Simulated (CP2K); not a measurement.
**C3H2F2 (SMILES C#CC(F)F): PM6**

Aim: the vertical electron affinity of C3H2F2 at PM6, from 2 runs. 

The results are computed with CP2K 2026.2.

1 further run of the same task is left out (set aside as unsound or not needed).

## (1) The molecule

C3H2F2 has 7 atoms, charge 0, and is taken as a singlet. As SMILES, `C#CC(F)F`. The coordinates come from a GFN2-xTB relaxation.

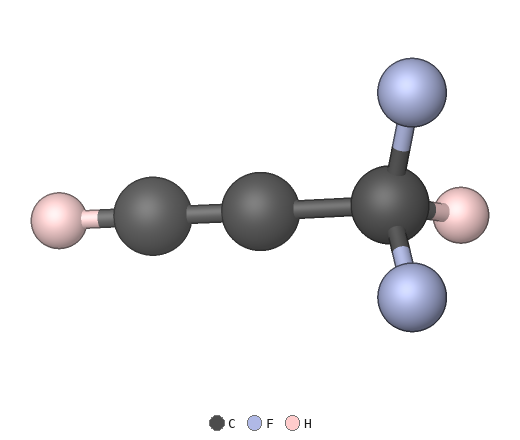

The structure, seen from a chosen angle (carbon dark grey, fluorine light blue, hydrogen pink).

## (2) The energy at PM6

File calc.inp:

```
&GLOBAL
  PROJECT calc
  RUN_TYPE ENERGY
  PRINT_LEVEL MEDIUM
&END

&FORCE_EVAL
  METHOD QS
  &DFT
    CHARGE 0
    MULTIPLICITY 1
    &QS
      METHOD PM6
      EPS_DEFAULT 1.0E-10
      &SE
        &COULOMB
          CUTOFF [angstrom] 50
          RC_RANGE [angstrom] 0
        &END
        &EXCHANGE
          CUTOFF [angstrom] 50
          RC_RANGE [angstrom] 0
        &END
      &END
    &END
    &POISSON
      PERIODIC NONE
      POISSON_SOLVER ANALYTIC
    &END
    &SCF
      SCF_GUESS ATOMIC
      EPS_SCF 1.0E-06
      MAX_SCF 80
      ADDED_MOS 4
      &DIAGONALIZATION
        ALGORITHM STANDARD
      &END
      &MIXING
        METHOD DIRECT_P_MIXING
        ALPHA 0.4
      &END
    &END
    &PRINT
      &MOMENTS
        PERIODIC F
        REFERENCE COM
        MAX_MOMENT 1
      &END
      &MO ON
        ENERGIES T
        OCCUPATION_NUMBERS T
        NDIGITS 6
        &EACH
          QS_SCF 0
        &END
        ADD_LAST NUMERIC
      &END
      &HIRSHFELD OFF
      &END
    &END
  &END
  &SUBSYS
    &CELL
      ABC [angstrom] 15.2 15.1 14.7
      PERIODIC NONE
    &END
    &COORD
      C      6.647215     8.503335     8.151835
      C      7.404925     7.835705     7.511025
      C      8.313415     6.983225     6.759325
      F      7.642375     5.990125     6.123315
      F      9.210465     6.378665     7.578385
      H      5.989535     9.109875     8.701025
      H      8.878105     7.551685     5.998975
    &END
  &END
&END
```

Launch:

```sh
$ OMP_NUM_THREADS=1 cp2k.psmp calc.inp > calc.out
```

What it wrote:

```text
CP2K| version string:                                       CP2K version 2026.2
[...]
 GLOBAL| Method name                                                        CP2K
[...]
 GLOBAL| Run type                                                         ENERGY
[...]
                             - Atoms:                                          7
[...]
                             - Spherical basis functions:                     22
[...]
 Number of electrons:                                                         28
[...]
     1 P_Mix/Diag. 0.40E+00    0.0     0.67516146       -43.4904375104 -4.35E+01
[...]
    20 DIIS/Diag.  0.19E-06    0.0     0.00000038       -49.0722077147 -3.09E-12
  *** SCF run converged in    20 steps ***
  Core-core repulsion energy [eV]:                           1971.45678222039669
  Core Hamiltonian energy [eV]:                             -2207.41567152730158
  Two-electron integral energy [eV]:                        -2198.72758301164959
  Electronic energy [eV]:                                   -3306.77946303312638
  Total energy [eV]:                                        -1335.32268081272969
  Atomic reference energy [eV]:                              1332.80230604752160
  Heat of formation [kcal/mol]:                               -58.12122743232521
[...]
 SE_DIPOLE| Moment [Debye]          0.49471079      -2.05523578       0.01230324
 SE_DIPOLE| Derivative [a.u.]       0.00000000       0.00000000       0.00000000
 ENERGY| Total FORCE_EVAL ( QS ) energy [hartree]            -49.072207714676658
[...]
```

It took 0.86 s on 1 thread of Intel Xeon 6975P-C (Granite Rapids), shared host; peak memory 0.19 GiB.

## (3) The doublet anion

File qs.inp:

```
&global
   project qs
   run_type ENERGY
   print_level MEDIUM
&end global
&force_eval
   method QS
   &dft
      charge -1
      multiplicity 2
      spin_polarized T
      &qs
         method PM6
         eps_default 1.0E-10
         &se
            &coulomb
               cutoff [angstrom] 50
               rc_range [angstrom] 0
            &end coulomb
            &exchange
               cutoff [angstrom] 50
               rc_range [angstrom] 0
            &end exchange
         &end se
      &end qs
      &poisson
         periodic NONE
         poisson_solver ANALYTIC
      &end poisson
      &scf
         scf_guess ATOMIC
         eps_scf 1.0E-06
         max_scf 50
         &ot
            minimizer DIIS
            preconditioner FULL_SINGLE_INVERSE
         &end ot
         &outer_scf
            eps_scf 1.0E-06
            max_scf 10
         &end outer_scf
      &end scf
      &print
         &moments
            periodic F
            reference COM
            max_moment 1
         &end moments
         &mo_cubes
            nlumo 3
            nhomo -1
            write_cube F
         &end mo_cubes
         &hirshfeld OFF
         &end hirshfeld
      &end print
   &end dft
   &subsys
      &cell
         abc 15.2 15.1 14.7
         periodic NONE
      &end cell
      &coord
         C      6.647215     8.503335     8.151835
         C      7.404925     7.835705     7.511025
         C      8.313415     6.983225     6.759325
         F      7.642375     5.990125     6.123315
         F      9.210465     6.378665     7.578385
         H      5.989535     9.109875     8.701025
         H      8.878105     7.551685     5.998975
      &end coord
   &end subsys
&end force_eval
```

Launch:

```sh
$ OMP_NUM_THREADS=1 cp2k.psmp -i qs.inp -o qs.out
```

What it wrote:

```text
CP2K| version string:                                       CP2K version 2026.2
[...]
 GLOBAL| Method name                                                        CP2K
[...]
 GLOBAL| Run type                                                         ENERGY
[...]
                             - Atoms:                                          7
[...]
                             - Spherical basis functions:                     22
[...]
 Number of electrons:                                                         15
[...]
     1 OT DIIS     0.80E-01    0.0     0.17441418       -44.4205149610 -4.44E+01
[...]
    42 OT DIIS     0.80E-01    0.0     0.00000074       -49.0593553682 -6.79E-10
  *** SCF run converged in    42 steps ***
  Core-core repulsion energy [eV]:                           1971.45678222039669
  Core Hamiltonian energy [eV]:                             -2256.29676139487765
  Two-electron integral energy [eV]:                        -2100.26594301192381
  Electronic energy [eV]:                                   -3306.42973290083955
  Total energy [eV]:                                        -1334.97295068044264
  Atomic reference energy [eV]:                              1332.80230604752160
  Heat of formation [kcal/mol]:                               -50.05625834947865
[...]
 SE_DIPOLE| Moment [Debye]         -2.58477954       1.82330215       2.29941544
 SE_DIPOLE| Derivative [a.u.]       0.00000000       0.00000000       0.00000000
 *** WARNING in qs_scf_post_se.F:140 :: Printing of MO cube files not ***
 *** implemented for Semi-Empirical method.                           ***
 ENERGY| Total FORCE_EVAL ( QS ) energy [hartree]            -49.059355368242144
[...]
```

Wall time 1.9 s (1 thread of Intel Xeon 6975P-C (Granite Rapids), shared host); peak memory 0.19 GiB.

## (4) Outcome

At PM6:

```
                                         quantity           value
                     singlet C3H2F2: total energy    -49.07221 Eh
                    singlet C3H2F2: dipole moment          2.11 D
                      singlet C3H2F2: HOMO energy       -11.92 eV
                      singlet C3H2F2: LUMO energy         0.71 eV
                    singlet C3H2F2: HOMO–LUMO gap        12.62 eV
                singlet C3H2F2: heat of formation  -58.1 kcal/mol
                      doublet anion: total energy    -49.05936 Eh
                 doublet anion: heat of formation  -50.1 kcal/mol
vertical electron affinity (to the doublet anion)       -0.350 eV
```

What this shows: The anion lies 0.35 eV (33.7 kJ/mol) above the neutral: the electron isn't bound at this level.
